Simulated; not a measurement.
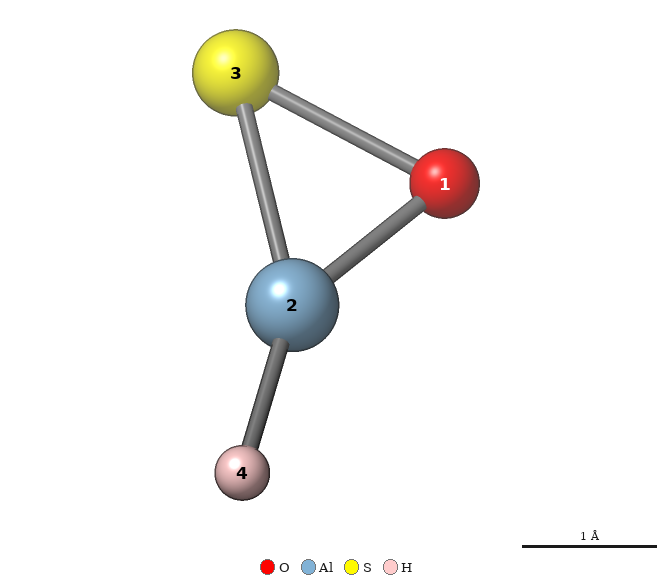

Source: calculation with the program.

Orthographic view. Distant atoms are faded towards the background colour. Geometry: atoms displaced at random (about 0.05 Å) from a stationary point of GFN2-xTB.

Write a Z-matrix (Å, degrees) in the order of the atom numbers, with these reference atoms: 2 to 1; 3 to 1, 2; 4 to 2, 1, 3.

```
O  
Al   1   1.617
S    1   1.829   2    75.7
H    2   1.537   1   148.9   3   176.0
```

Run time: the CCSD(T)/def2-TZVPP run behind this (4 atoms in its input) needed 20 s of wall time on 4 threads (processor not recorded). The program was a development build.
